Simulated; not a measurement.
# TeWS (2H monolayer (Janus)): band edges against the vacuum level, part 2 of 2

Aim: where the band edges of TeWS (2H monolayer (Janus)) lie below the vacuum, level by level.

Density functionals and G0W0, plane waves, PAW, Coulomb interaction cut off across the vacuum. Known limits of the many-body steps: not at the basis limit; coarse mesh for a sheet; no spin-orbit coupling.

So far. Step 5 (G0W0@PBEsol, 109 bands, 6×6×1 mesh): The gap on the mesh goes from 1.37 eV to 2.07 eV, a correction of +0.70 eV. Between the two edge states, bare exchange in place of the xc potential would open the gap by 4.87 eV, and correlation takes back 4.16 eV. The start differs from the 1.34 eV found before because this mesh misses an edge. Step 6 (G0W0@PBEsol, 275 bands, 6×6×1 mesh): Against the run with 6×6×1 mesh, 91 empty bands, screening to 27 eV, PAW set soft_1 files, the gap moves by −0.001 eV.

**7. G0W0@PBEsol, 572 bands, 6×6×1 mesh**

Level of this step: G0W0 on PBEsol, plane waves, PAW; PAW set soft_1.

File input.yaml:

```yaml
crystal:
  lattice:
    - [3.3167093228, 0.0, 0.0]
    - [-1.6583546614, 2.8723545305, 0.0]
    - [0.0, 0.0, 30.0]
  atoms:
    - { symbol: W, position: [0.3333333333, 0.6666666667, 0.5071411286] }
    - { symbol: S, position: [0.6666666667, 0.3333333333, 0.5563709437] }
    - { symbol: Te, position: [0.6666666667, 0.3333333333, 0.4436290563] }
  periodic: [true, true, false]
kpoints:
  mp_grid: { grid: [6, 6, 1] }
hamiltonian:
  xc: pbesol
  pseudopotentials: { kind: paw, paw: { folder: soft_1 }, xc_functional: pbe }
scf:
  occupations: { method: fixed }
  convergence: { dr2_threshold: 1.0e-10 }
gw:
  n_empty_bands: 554
  ecut_chi: 90.0
  qp_bands: [v2, c2]
  qp_kpoints: band_edges
  screening: { model: contour_deformation }
```

Started as:

```bash
> dft run input.yaml --threads 4 --pin off --max-ram 17510MiB --backend cpu --events-out ev --progress --plain --runs-dir out
```

Numbers of over 12 decimals in the logs are rounded to 6 here.

The log of the run:

```text
[...]
Crystal: 3 atoms, lattice volume = 285.803 Å³
Basis set: ecut = 420 eV, 5657 PW (Γ)
Bands: 22, of which v1, the nominal top of the filled ones, is band 18 counted from 1 (17 counted from 0)
Symmetry: 6 space group operations
[...]
k-points: 7 of 36 (time reversal used)
[...]
1    20     -2.3419   -13.2235    -4.1003   -17.8573  0.7237    -1.7976    -1.8085  root
[...]
6    17     -7.2902   -18.8660     2.1520   -16.3259  0.7064    -7.6794    -7.6782  root
     6    18     -5.3801   -17.8174     0.3418   -17.3425  0.7273    -5.5136    -5.5132  root
     6    19     -3.6985   -15.2265    -3.7347   -19.5152  0.7206    -3.1355    -3.1446  root
     6    20     -2.6183   -13.0126    -3.9297   -17.4595  0.7270    -2.0911    -2.1011  root
[key lines of the parts left out:]
SCF converged after 14 iterations
Free energy (F): -18045.302888 eV
Fermi energy:    -5.085951 eV
```

It took 5.7 min on 4 threads of Arm Neoverse V2, shared host; peak memory 5.6 GiB; 22 min of CPU time.

This step gave:

```
bands summed                                 : 572
plane waves in the screening matrix          : 593
G0W0 gap on the mesh                         : 2.074 eV
k of the valence top                         : 0, 0, 0
k of the conduction bottom                   : 0.1667, 0.1667, 0
starting gap on the mesh                     : 1.368 eV
least direct G0W0 gap on the computed points : 2.369 eV
```

Against the run with 6×6×1 mesh, 257 empty bands, screening to 54 eV, PAW set soft_1 files, the gap moves by +0.005 eV.

**8. G0W0@PBEsol, 1035 bands, 6×6×1 mesh**

Changes to input.yaml since step 7:

```diff
@@ -17,6 +17,5 @@
   occupations: { method: fixed }
-  convergence: { dr2_threshold: 1.0e-10 }
 gw:
-  n_empty_bands: 554
-  ecut_chi: 90.0
+  n_empty_bands: 1017
+  ecut_chi: 135.0
   qp_bands: [v2, c2]
```

The log of the run:

```text
[...]
Crystal: 3 atoms, lattice volume = 285.803 Å³
Basis set: ecut = 420 eV, 5657 PW (Γ)
Bands: 22, of which v1, the nominal top of the filled ones, is band 18 counted from 1 (17 counted from 0)
Symmetry: 6 space group operations
[...]
k-points: 7 of 36 (time reversal used)
[...]
1    20     -2.3420   -13.2235    -4.2449   -17.8573  0.7222    -1.9475    -1.9531  root
[...]
6    17     -7.2903   -18.8660     1.9982   -16.3259  0.7043    -7.8365    -7.8321  root
     6    18     -5.3802   -17.8173     0.2055   -17.3424  0.7257    -5.6513    -5.6496  root
     6    19     -3.6986   -15.2264    -3.8763   -19.5152  0.7176    -3.2814    -3.2862  root
     6    20     -2.6184   -13.0126    -4.0576   -17.4595  0.7256    -2.2238    -2.2291  root
[key lines of the parts left out:]
SCF converged after 11 iterations
Free energy (F): -18045.302888 eV
Fermi energy:    -5.085993 eV
```

Wall time 25 min (4 threads); peak memory 12 GiB.

Numbers from this step:

| Quantity | Value |
| --- | --- |
| bands summed | 1035 |
| plane waves in the screening matrix | 1023 |
| G0W0 gap on the mesh | 2.086 eV |
| k of the valence top | 0, 0, 0 |
| k of the conduction bottom | 0.1667, 0.1667, 0 |
| starting gap on the mesh | 1.368 eV |
| least direct G0W0 gap on the computed points | 2.363 eV |

Against the run with 6×6×1 mesh, 554 empty bands, screening to 90 eV, PAW set soft_1 files, the gap moves by +0.012 eV.

**9. Edges on one scale**

Energies in eV below the vacuum level of the top face. Times are wall times on 4 threads of Arm Neoverse V2, shared host, good to a factor of about two.

```
                  level   mesh  ionisation potential  electron affinity  difference     time
                 PBEsol  6×6×1                  5.77               4.43        1.34    3.6 s
                  HSE06  6×6×1                  6.17               4.32        1.85     52 s
                   PBE0  6×6×1                  6.53               4.00        2.53     52 s
 G0W0@PBEsol, 109 bands  6×6×1                  5.44               3.37        2.07     19 s
 G0W0@PBEsol, 275 bands  6×6×1                  5.78               3.71        2.07     70 s
 G0W0@PBEsol, 572 bands  6×6×1                  6.00               3.93        2.07  5.7 min
G0W0@PBEsol, 1035 bands  6×6×1                  6.15               4.06        2.09   25 min
```

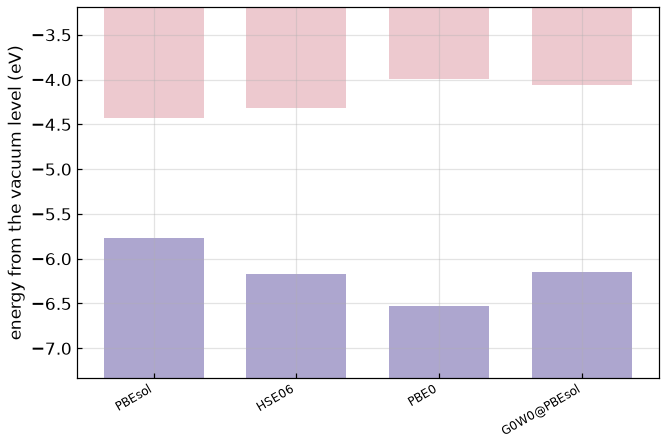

Valence (lower) and conduction (upper) bands against the vacuum level.

**10. Outcome**

```yaml
pbesol: IP 5.77 eV, EA 4.43 eV
hse06: IP 6.17 eV, EA 4.32 eV
pbe0: IP 6.53 eV, EA 4.00 eV
g0w0_pbesol_1035_bands_short_of_the_band_limit: IP 6.15 eV, EA 4.06 eV
estimated_g0w0_limit: IP 6.32 eV, EA 4.22 eV
known_limits: not at the basis limit; coarse mesh for a sheet; no spin-orbit coupling
```

In words: From 109 to 1035 bands the ionisation potential grows by +0.71 eV while the gap changes by +0.02 eV. A line in one over the bands estimates limits of 6.32 eV and 4.22 eV; the pair below gives 6.21 eV for the first, so the estimate is still climbing and is likely low. The sheet has a dipole: the vacuum levels of its two faces differ (by 1.38 eV in one of the runs), so the bottom face's values shift. Absolute G0W0 levels, the valence edge above all, usually converge more slowly with bands than the gap, and all values hold for this one mesh. The mesh in the plane is coarse for a sheet; gap and any exciton binding can still move on denser ones. The many-body steps are scalar-relativistic: spin-orbit coupling is not in them.

[Paths, hosts, dates, memory and timing lines, banners, echoed tables and standing remarks are left out of the program output.]

[Logs are printed without paths, hosts, clocks, repeated set-up lines and the standing remarks that a program may print on its own settings, such as how far it seeks lower states.]

[Runs of the session that timed out or met a known fault of the program may be left out.]

[Cells called generated may have been cut or substituted from an entry of the Crystallography Open Database or the Materials Project.]

[Hosts, paths, dates, database ids (printed as entryN), source tags and the programs' standing remarks are cut or masked in the printed files.]
